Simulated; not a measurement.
## Hf2NF2 MXene monolayer in a perpendicular field

What dipole does a perpendicular field induce in the Hf2NF2 MXene monolayer? A positive field points along +c.

Calculated with an electronic-structure code; plane-wave DFT, PBE-D3(BJ), built-in PAW (set soft_1); PAW set soft_1.

## 1. The starting structure

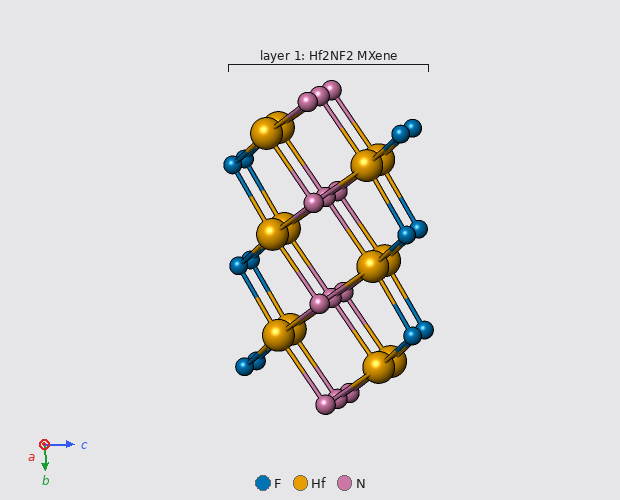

The cell as given, from the side, with the c axis across the page (fluorine blue, hafnium orange, nitrogen pink). 2×3×1 cells are drawn. Some periodic images of atoms are drawn too.

The cell holds 5 atoms: 2 F, 2 Hf and 1 N. Its edges and angles: a = 3.217 Å, b = 3.217 Å, c = 40.384 Å, α = 90.0°, β = 90.0°, γ = 120.0°. Vacuum lies along c.

## 2. Relaxing the slab

The starting cell is a guess, so the in-plane lattice and the atoms are relaxed first, with the slab cut off from its images along the normal.

File input.yaml:

```yaml
crystal:
  lattice:
    - [3.2175, 0.0, 0.0]
    - [-1.60875, 2.7864367367, 0.0]
    - [0.0, 0.0, 40.3840795587]
  atoms:
    - { symbol: F, position: [0.3333333333, 0.6666666667, 0.4420058646] }
    - { symbol: Hf, position: [0.6666666667, 0.3333333333, 0.4685633598], spin: 1.0 }
    - { symbol: "N", position: [0.0, 0.0, 0.5] }
    - { symbol: Hf, position: [0.3333333333, 0.6666666667, 0.5314366402], spin: 1.0 }
    - { symbol: F, position: [0.6666666667, 0.3333333333, 0.5579941354] }
  periodic: [true, true, false]
magnetization:
  spin_polarized: true
kpoints:
  mp_grid: { grid: [12, 12, 1] }
hamiltonian:
  xc: pbe
  dispersion: d3bj
  pseudopotentials: { kind: paw, paw: { folder: soft_1 } }
scf:
  occupations: { method: fermi_dirac, width: 0.05 }
  convergence: { dr2_threshold: 1.0e-09 }
relax:
  f_tol: 0.004
  max_steps: 90
  cell: {}
output:
  write_potential: true
  write_density: true
  volumetric_format: npy
```

Launch:

```
> dft run input.yaml --threads 2 --pin off --max-ram 3072MiB --backend cpu --events-out ev --progress --plain --runs-dir out
```

Numbers of over 12 decimals in the logs are rounded to 6 here.

The program printed:

```text
Warning: relax.cell: scf.convergence.dr2_threshold = 1e-9 eV is looser than the 2.31887077311e-10 eV advised for a relaxation that steers and ends on the stress (1e-10 eV for each atom of the cell: 5, times the square of relax.cell.stress_2d_tol = 0.05 N/m over 14.7 Å (the atoms' height at the walk's start and 5 Å past either face), 3.405e-2 GPa, over a crystal's default 0.05). What an SCF threshold leaves in a stress goes as its square root, and in the free energy as the threshold itself, and one threshold admits the most on a small cell: [figures from the program's tests cut] Set scf.convergence.dr2_threshold to 2.31887077311e-10 eV or tighter. [rest of the remark cut]
Engine: dft, aarch64-unknown-linux-gnu
Pseudopotentials: kind: paw
Pseudopotential: F, paw, valence charge 7, recommended cutoff 420 eV (normal), soft_1/F.paw
Pseudopotential: Hf, paw, valence charge 26, recommended cutoff 420 eV (normal), soft_1/Hf.paw
Pseudopotential: N, paw, valence charge 5, recommended cutoff 420 eV (normal), soft_1/N.paw
Functional definition: PBE
  parameter kappa = 0.804
  parameter beta = 0.066725
  exchange = pbe_x(kappa = kappa, mu = beta*pi^2/3)
  correlation = pbe_c(beta = beta)
Crystal: 5 atoms, lattice volume = 362.058 Å³
Basis set: ecut = 420 eV, 7167 PW (Γ), exchange–correlation on 48×48×540 points (8 copies of the dense FFT grid, shifted against one another)
Bands: 44, of which v1, the nominal top of the filled ones, is band 36 counted from 1 (35 counted from 0)
Symmetry: 12 space group operations
Space group: P-3m1 (ITA 164), of the structure as read, at distance tolerance 7.1e-5 Å
Magnetic group: BNS 164.85 (UNI 1315), of the structure as read, at distance tolerance 7.1e-5 Å
k-points: 19 of 144
Non-local potential: F, projectors of the file, l = 0: 2, l = 1: 2, l = 2: 1
Non-local potential: Hf, projectors of the file, l = 0: 3, l = 1: 2, l = 2: 2, l = 3: 3
Non-local potential: N, projectors of the file, l = 0: 2, l = 1: 2, l = 2: 1
PAW form: soft (Blöchl's): semilocal exchange-correlation on the pseudo side does not see the compensation charge
PAW one-centre angular grid: F, 110 points (default); XC on 64 Gauss nodes
PAW one-centre angular grid: Hf, 590 points (default); XC on 64 Gauss nodes
PAW one-centre angular grid: N, 110 points (default); XC on 64 Gauss nodes
Initial density: superposition of atomic densities (neutral atoms: chi_scale 0, normalization atom)
Starting moments: Σ|m| = 2 μB on 2 of 5 sites
Initial wavefunctions: pseudopotential atomic-orbital guess
Functional: x = pbe(κ = 0.804, μ = 0.219515), c = pbe(β = 0.066725)
SCF iter   1: F=—  HF=-33454.749069 eV  |F-HF|=—  |Δ(HF+E_count)|=         —  Δρ=2.72e-2 (↑2.72e-2 ↓2.65e-2)  dr2=1.69e1  dr2_m=1.26e-1  M=0.633 μB ∫|m|=0.695 μB  β_m=0.30  ethr=3.10e-3  ⟨swp⟩=13.6  Hψ=10596  notcnv=0  defer=5
Mixer restart at iter 1: flushing history
preconditioner: auto → LDOS  [metal: Δε(μ)=0.046 eV  Ē_g=18.795 eV  σ=0.050 eV  W_gap=0.22  n_scr=26 (ndim 8)  ℏωp=16.0 eV  f_vac=0.810  D(μ)=1.79/eV (n_scr^D=12)]
spin=Collinear: LDOS preconditioning applied to the charge; magnetization (m = ρ↑ − ρ↓) channel mixes plain (no charge-response kernel on spin).
SCF iter   2: F=—  HF=-33451.871407 eV  |F-HF|=—  |Δ(HF+E_count)|=    2.88e0  Δρ=1.50e-2 (↑1.50e-2 ↓1.42e-2)  dr2=5.70e0  dr2_m=7.74e-2  M=0.500 μB ∫|m|=0.569 μB  β_m=0.48  ethr=3.10e-3  ⟨swp⟩=4.0  Hψ=3909  notcnv=0  defer=83
SCF iter   3: F=—  HF=-33450.668759 eV  |F-HF|=—  |Δ(HF+E_count)|=    1.20e0  Δρ=4.61e-3 (↑4.61e-3 ↓3.78e-3)  dr2=1.30e-1  dr2_m=1.72e-2  M=0.234 μB ∫|m|=0.305 μB  β_m=0.55  ethr=3.10e-3  ⟨swp⟩=4.8  Hψ=3930  notcnv=0  defer=86
SCF iter   4: F=—  HF=-33450.762240 eV  |F-HF|=—  |Δ(HF+E_count)|=         —  Δρ=2.39e-3 (↑2.39e-3 ↓2.08e-3)  dr2=2.14e-2  dr2_m=7.06e-3  M=0.065 μB ∫|m|=0.112 μB  β_m=0.55  ethr=1.83e-4  ⟨swp⟩=4.9  Hψ=4502  notcnv=0  defer=76
SCF iter   5: F=—  HF=-33450.772800 eV  |F-HF|=—  |Δ(HF+E_count)|=   1.06e-2  Δρ=1.01e-3 (↑1.01e-3 ↓8.72e-4)  dr2=3.80e-3  dr2_m=1.69e-3  M=0.036 μB ∫|m|=0.066 μB  β_m=0.73  ethr=3.01e-5  ⟨swp⟩=4.4  Hψ=4032  notcnv=0  defer=76
SCF iter   6: F=—  HF=-33450.778781 eV  |F-HF|=—  |Δ(HF+E_count)|=   5.98e-3  Δρ=3.55e-4 (↑3.55e-4 ↓3.19e-4)  dr2=9.76e-4  dr2_m=1.31e-4  M=0.010 μB ∫|m|=0.020 μB  β_m=0.59  ethr=5.35e-6  ⟨swp⟩=4.3  Hψ=4417  notcnv=0  defer=81
SCF iter   7: F=—  HF=-33450.777862 eV  |F-HF|=—  |Δ(HF+E_count)|=   9.19e-4  Δρ=1.50e-4 (↑1.45e-4 ↓1.50e-4)  dr2=1.20e-4  dr2_m=5.14e-5  M=0.006 μB ∫|m|=0.012 μB  β_m=0.80  ethr=1.37e-6  ⟨swp⟩=3.3  Hψ=4210  notcnv=0  defer=78
SCF iter   8: F=—  HF=-33450.777996 eV  |F-HF|=—  |Δ(HF+E_count)|=   1.33e-4  Δρ=4.98e-5 (↑2.84e-5 ↓4.98e-5)  dr2=1.13e-5  dr2_m=2.33e-6  M=0.001 μB ∫|m|=0.002 μB  β_m=0.75  ethr=1.69e-7  ⟨swp⟩=3.8  Hψ=4178  notcnv=0  defer=78
SCF iter   9: F=—  HF=-33450.778017 eV  |F-HF|=—  |Δ(HF+E_count)|=   2.16e-5  Δρ=1.62e-5 (↑1.62e-5 ↓1.20e-5)  dr2=1.57e-6  dr2_m=3.04e-7  M=0.000 μB ∫|m|=0.001 μB  β_m=0.83  ethr=1.59e-8  ⟨swp⟩=3.3  Hψ=3736  notcnv=0  defer=78
SCF iter  10: F=—  HF=-33450.778018 eV  |F-HF|=—  |Δ(HF+E_count)|=   9.67e-7  Δρ=6.34e-6 (↑4.10e-6 ↓6.34e-6)  dr2=2.16e-7  dr2_m=4.53e-8  M=0.000 μB ∫|m|=0.000 μB  β_m=0.86  ethr=2.22e-9  ⟨swp⟩=3.4  Hψ=3644  notcnv=0  defer=78
SCF iter  11: F=—  HF=-33450.778018 eV  |F-HF|=—  |Δ(HF+E_count)|=   2.11e-7  Δρ=1.30e-6 (↑1.30e-6 ↓1.01e-6)  dr2=9.08e-9  dr2_m=2.27e-9  M=0.000 μB ∫|m|=0.000 μB  β_m=0.84  ethr=3.04e-10  ⟨swp⟩=3.4  Hψ=3727  notcnv=0  defer=78
SCF iter  12: F=—  HF=-33450.778018 eV  |F-HF|=—  |Δ(HF+E_count)|=   2.81e-8  Δρ=5.57e-7 (↑4.28e-7 ↓5.57e-7)  dr2=7.66e-10  dr2_m=5.08e-10  M=0.000 μB ∫|m|=0.000 μB  β_m=0.86  ethr=1.28e-11  ⟨swp⟩=4.0  Hψ=4368  notcnv=0  defer=78
SCF iter  13: F=—  HF=-33450.778018 eV  |F-HF|=—  |Δ(HF+E_count)|=   3.14e-9  Δρ=2.49e-7 (↑2.49e-7 ↓1.87e-7)  dr2=2.58e-10  dr2_m=8.56e-11  M=0.000 μB ∫|m|=0.000 μB  β_m=0.85  ethr=1.08e-12  ⟨swp⟩=13.1  Hψ=19287  notcnv=0
SCF iter  14: F=-33450.778018 eV  HF=-33450.778018 eV  |F-HF|=9.46e-11  |Δ(HF+E_count)|=  3.64e-10  Δρ=7.35e-8 (↑7.35e-8 ↓6.35e-8)  dr2=1.29e-11  dr2_m=1.13e-11  M=0.000 μB ∫|m|=0.000 μB  ethr=1.00e-12  ⟨swp⟩=10.4  Hψ=12067  notcnv=0
[...]
relax step   8: F+E_penalty+E_count = -33451.81798009 eV  Δ(F+E_penalty+E_count) = +3.102e-5 eV  max|allowed force component| = 1.713e-3 eV/Å  Δτ_max = 0.0008 Å  P = -0.002 N/m  Ω = 355.026 Å³  energy of the carried Pulay correction = +2.892e-3 eV  fix = [c, alpha, beta]  reactions: c -0.000 N/m  (7 SCF iters, accepted)
relax step   9: F+E_penalty+E_count = -33451.81540780 eV  Δ(F+E_penalty+E_count) = +2.572e-3 eV  max|allowed force component| = 1.933e-3 eV/Å  Δτ_max = 0.0000 Å  P = -0.066 N/m  Ω = 355.026 Å³  fix = [c, alpha, beta]  reactions: c -0.000 N/m  stress off target by 6.60e-2 N/m on what of the cell is left free  SCF on the basis re-selected at this cell (its energy is not comparable with the rows above)  (6 SCF iters)
relax step  10: F+E_penalty+E_count = -33451.81558766 eV  Δ(F+E_penalty+E_count) = -1.799e-4 eV  max|allowed force component| = 2.091e-3 eV/Å  Δτ_max = 0.0024 Å  P = +0.004 N/m  Ω = 354.645 Å³  energy of the carried Pulay correction = +1.619e-4 eV  fix = [c, alpha, beta]  reactions: c +0.000 N/m  (7 SCF iters, accepted)
iter 1 solved again at ethr=4.79e-7 eV; its pass at ethr=3.10e-3 eV (dr2=3.40e-4 eV) is discarded
SCF iter   1: F=—  HF=-33451.815509 eV  |F-HF|=—  |Δ(HF+E_count)|=         —  Δρ=3.11e-6 (↑3.06e-6 ↓3.11e-6)  dr2=3.43e-8  dr2_m=4.86e-11  M=0.000 μB ∫|m|=0.000 μB  β_m=0.65  ethr=4.79e-7  ⟨swp⟩=6.4  Hψ=17656  notcnv=0
eigensolver tolerance schedule: the retry pair's looser diagonalisation over-reported the residual by 9910.10 of it (diagonalisation noise at an unbounded share of the residual, at the tolerance the schedule requests for it); recorded, not acted on — ethr = c·dr2/N_el stays at c = 1.0e-1
preconditioner: auto → Resta (q_TF=auto, 2.087 Å⁻¹)  ε∞=1.8  [insulator: Δε(μ)=0.124 eV  Ē_g=18.414 eV  σ=0.050 eV  W_gap=0.54  n_scr=26 (ndim 8)  ℏωp=16.1 eV  f_vac=0.815  D(μ)=1.43/eV (n_scr^D=10)  ε∞_Penn≈1.8  vacuum switching on, ρ_ref=2.5e-2 e/Å³]
spin=Collinear: Resta preconditioning applied to the charge; magnetization (m = ρ↑ − ρ↓) channel mixes plain (no charge-response kernel on spin).
SCF iter   2: F=—  HF=-33451.815399 eV  |F-HF|=—  |Δ(HF+E_count)|=   1.11e-4  Δρ=2.63e-6 (↑2.63e-6 ↓2.61e-6)  dr2=5.48e-8  dr2_m=1.59e-11  M=0.000 μB ∫|m|=0.000 μB  β_m=0.30  ethr=4.83e-11  ⟨swp⟩=7.5  Hψ=8895  notcnv=0
SCF iter   3: F=—  HF=-33451.815399 eV  |F-HF|=—  |Δ(HF+E_count)|=   1.55e-8  Δρ=1.04e-6 (↑1.04e-6 ↓1.03e-6)  dr2=5.45e-9  dr2_m=1.93e-11  M=0.000 μB ∫|m|=0.000 μB  β_m=0.53  ethr=4.83e-11  ⟨swp⟩=2.6  Hψ=2957  notcnv=0
SCF iter   4: F=-33451.815399 eV  HF=-33451.815399 eV  |F-HF|=3.64e-10  |Δ(HF+E_count)|=  3.93e-10  Δρ=3.96e-7 (↑3.91e-7 ↓3.96e-7)  dr2=5.61e-10  dr2_m=7.23e-12  M=0.000 μB ∫|m|=0.000 μB  ethr=1.41e-12  ⟨swp⟩=17.6  Hψ=20001  notcnv=0
the starting moments were not kept: the SCF closed with an absolute magnetisation of 5.9e-6 μB, where they sum to 2 μB in size (2 sites). That is at most 0.1 of that sum. Measured as dr2_m measures the in/out step, that magnetisation stands 3.5e-12 eV from none, at or under the dr2_threshold of 1.0e-9 eV: it is no larger than a step whose dr2_m would equal this threshold.
SCF 11 converged in 4 iterations: F = -33451.815399 eV  dr2 = 5.61e-10
relax step  11: F+E_penalty+E_count = -33451.81539853 eV  Δ(F+E_penalty+E_count) = +1.891e-4 eV  max|allowed force component| = 2.061e-3 eV/Å  Δτ_max = 0.0000 Å  P = +0.001 N/m  Ω = 354.645 Å³  fix = [c, alpha, beta]  reactions: c +0.000 N/m  stress off target by 1.00e-3 N/m on what of the cell is left free  SCF on the basis re-selected at this cell (its energy is not comparable with the rows above)  (4 SCF iters)
basis re-selected at this cell: Δ(F+E_penalty+E_count) = +1.891e-4 eV, ΔP = -0.003 N/m vs the last step (what re-selecting the basis moved, of the pressure what is left beyond the Pulay correction that the steps carried, after the strain that the cell walked since its last selection, with what the two solves' SCF thresholds leave and, on support functions, any second-order correction that the steps lacked; it is no m [...]
WARN: The output density's exchange-correlation potential varies sharply where the density is thin. Do not read a vacuum level from v_tot or v_xc, or from such a field of the output density. On a cell that repeats whose density bears no net charge and no dipole along the vacuum's axis use v_es (v_loc + v_h of the components); under efield.dipole_correction with no amplitude use v_es + v_field, which holds any externa [...]
SCF converged after 4 iterations
Magnetization: 0.0000 μB (35.5000 up, 35.5000 down)
Absolute magnetization: 0.0000 μB (∫|ρ↑−ρ↓|, with the PAW one-centre terms)
Spin contamination: 0.0000 ħ² per cell (⟨S²⟩ above its minimum at these occupations)
Per-site moments (μB) at R_I (Å): [(3.59577965519292e-8, 0.948929), (6.372960150267154e-7, 0.907478), (-8.232421005643805e-7, 0.907478), (6.372960149622343e-7, 0.907478), (3.5957796579575456e-8, 0.948929)]
Free energy (F): -33451.815399 eV
Harris-Foulkes:  -33451.815399 eV  (|F-HF|=3.64e-10)
Internal energy: -33451.803594 eV  (E = F + TS)
E sigma→0 (E₀):  -33451.809496 eV
Entropy (-TS):   -0.011804 eV (-2.361 meV/atom)
Fermi energy:    -3.361895 eV
--- Per-component energies (eV) ---
  E_band       = -1524.903915
  E_kinetic    = 1345.873259
  E_local      = -442178.362192  (includes V_loc(G=0)·N_el)
  E_nonlocal   = 329.102475
  E_hartree    = 220023.267213
  E_xc         = -747.900289
  E_vxc        = -784.887928  (∫ρ·V_xc dr)
  E_paw        = -15932.547817  (= ΣΔE_a)
  E_vpaw       = -283.170073  (= ΣTr[D̂ρ^β])
  E_aug_tail   = 0.002482  (compensation charges beyond the density's cutoff)
  E_ewald      = 203709.673720
  E_disp       = -0.912446  (pairwise vdW)
  E_smearing   = -0.011804  (= −TS)
  E_closure    = 0.000000  (closes the sum)
  Σ components = -33451.815399   (vs F -33451.815399, Δ=0.00e0)
--- Forces (eV/Å), atoms counted from 1 ---
  atom   1  F      0.00000000     0.00000000     0.00206079
  atom   2  Hf     0.00000000    -0.00000000     0.00004035
  atom   3  N      0.00000000    -0.00000000     0.00000000
  atom   4  Hf     0.00000000     0.00000000    -0.00004035
  atom   5  F      0.00000000    -0.00000000    -0.00206079
  max |Σ_I F_I| component: 6.48e-17 eV/Å
--- 2D stress c σ (N/m, compression-positive) ---
        0.001002       0.000000       0.000000
       -0.000000       0.001002       0.000000
        0.000000       0.000000       0.000000
  P = ½ c Tr σ = 0.0010 N/m
--- Band table (eV; the first three rows and the last of 38) ---
  k-point 0 ↑: bands = [... 32 lower, -9.0819, -9.0819, -3.7904, -3.6999, -3.6999, -3.2322, -2.3266, -1.3148, ... 4 higher]
  k-point 1 ↑: bands = [... 32 lower, -9.2853, -9.1162, -4.1122, -3.7108, -3.5296, -2.9295, -2.0349, -1.7205, ... 4 higher]
  k-point 2 ↑: bands = [... 32 lower, -9.6758, -9.1877, -4.8455, -3.4856, -3.0383, -2.4189, -1.9230, -1.4598, ... 4 higher]
  k-point 18 ↓: bands = [... 32 lower, -10.2032, -9.5728, -3.5506, -3.2190, -3.2190, -1.4399, -0.2815, -0.2815, ... 4 higher]
  the weakly bound empty levels are not read free of the cell's end (no_gap_told)
--- Relaxed structure (9 steps of the walk, 8 accepted, 2 SCFs on fresh bases) ---
  F+E_penalty+E_count = -33451.81539853 eV   max|allowed force component| = 2.061e-3 eV/Å   (the final SCF, on the basis selected at the relaxed cell)
  cell:  # Å, volume = 354.6449 Å³
    - [3.184392, 0.0, 0.0]
    - [-1.592196, 2.757764, 0.0]
    - [0.0, 0.0, 40.3840795587]
  atoms:
    - { symbol: F, position: [0.333333, 0.666667, 0.435844] }
    - { symbol: Hf, position: [0.666667, 0.333333, 0.470083] }
    - { symbol: N, position: [0, 0, 0.5] }
    - { symbol: Hf, position: [0.333333, 0.666667, 0.529917] }
    - { symbol: F, position: [0.666667, 0.333333, 0.564156] }
```

The job ended after 3.6 min (2 threads of Arm Neoverse V2, shared host; peak memory 0.9 GiB; 7.2 min of CPU time).

Relaxation path:

```csv
step,energy less that of the first step (eV),largest force component (eV/Å),volume (Å³)
1,0.0000,4.6259,362.06
2,-0.9072,1.7762,365.21
3,-1.0309,0.1039,361.99
4,-1.0349,0.0838,359.40
5,-1.0393,0.1744,353.46
6,-1.0400,0.0273,354.87
7,-1.0398,0.0306,355.18
8,-1.0400,0.0017,355.03
9*,-1.0374,0.0019,355.03
10,-1.0376,0.0021,354.64
11*,-1.0374,0.0021,354.64
```

Relaxation steps marked * repeat the geometry before them on a plane-wave basis chosen anew for their cell, so energy and pressure can jump there. Relaxation step 7 was tried and not accepted.

Forces are held to the 12 operations that the run works with; a distortion that breaks them can't arise in this run.

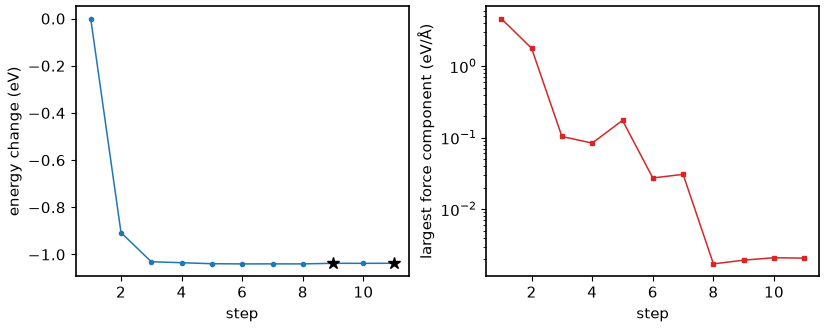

Energy and largest force along the relaxation. Stars mark steps on a basis chosen anew.

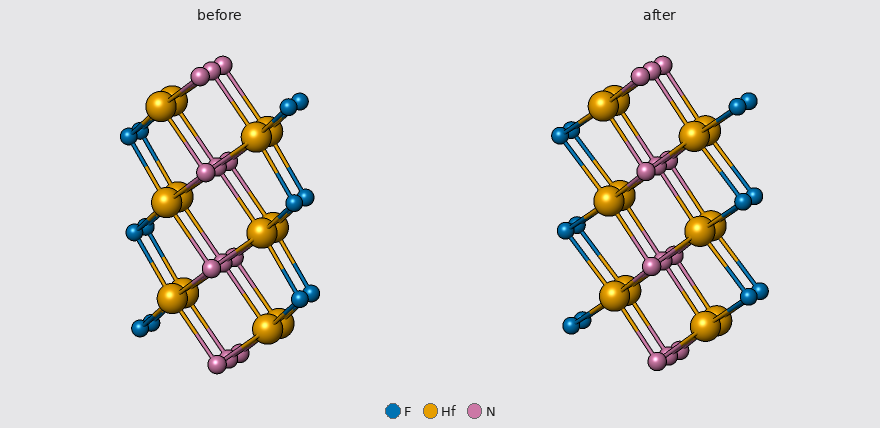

Before and after, at one scale.

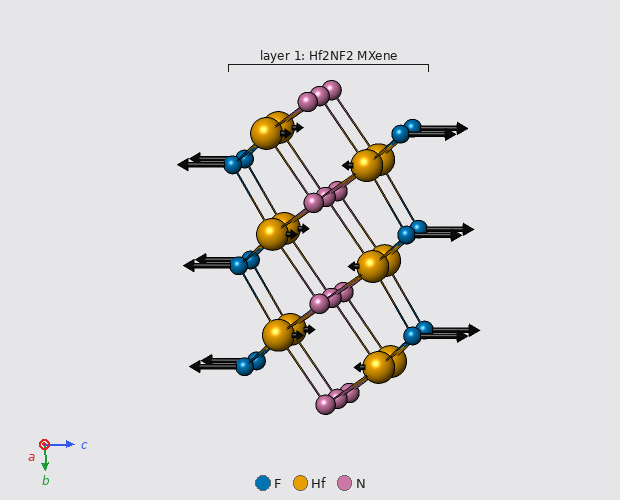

Displacements in the relaxation, exaggerated, measured against the changing cell; the longest in the cell stands for 0.25 Å. 2×3×1 cells are drawn. Some periodic images of atoms are drawn too.

```csv
cell as run,before,after,change
a (Å),3.217,3.184,-1.0 %
b (Å),3.217,3.184,-1.0 %
```

The atoms that moved most (Å, along periodic axes as changes of fractional coordinates times the final cell, across vacuum about the mean position):

```csv
atom,dx,dy,dz,length
F5,0.000,0.000,0.249,0.249
F1,0.000,0.000,-0.249,0.249
Hf4,0.000,0.000,-0.061,0.061
Hf2,0.000,0.000,0.061,0.061
```

Final coordinates:

```xyz
5
Lattice="3.1844 0.0000 0.0000 -1.5922 2.7578 0.0000 0.0000 0.0000 40.3841" Properties=species:S:1:pos:R:3
F     0.0000    1.8385   17.6012
Hf    1.5922    0.9193   18.9839
N     0.0000    0.0000   20.1920
Hf    0.0000    1.8385   21.4002
F     1.5922    0.9193   22.7829
```

This step gave:

| Quantity | Value |
| --- | --- |
| energy at zero smearing | -33451.8095 eV |

The lattice constant a goes from 3.217 to 3.184 Å.

[end of part 1 of 2]

[Logs are printed without paths, hosts, clocks, repeated set-up lines and the standing remarks that a program may print on its own settings, such as how far it seeks lower states.]

[Hosts, paths, dates, database ids (printed as entryN), source tags and the programs' standing remarks are cut or masked in the printed files.]

[Maps of the electrostatic potential energy from the program leave out the sawtooth potential of an applied field or a dipole correction, so their vacuum need not be flat; planar profiles and work functions include it.]
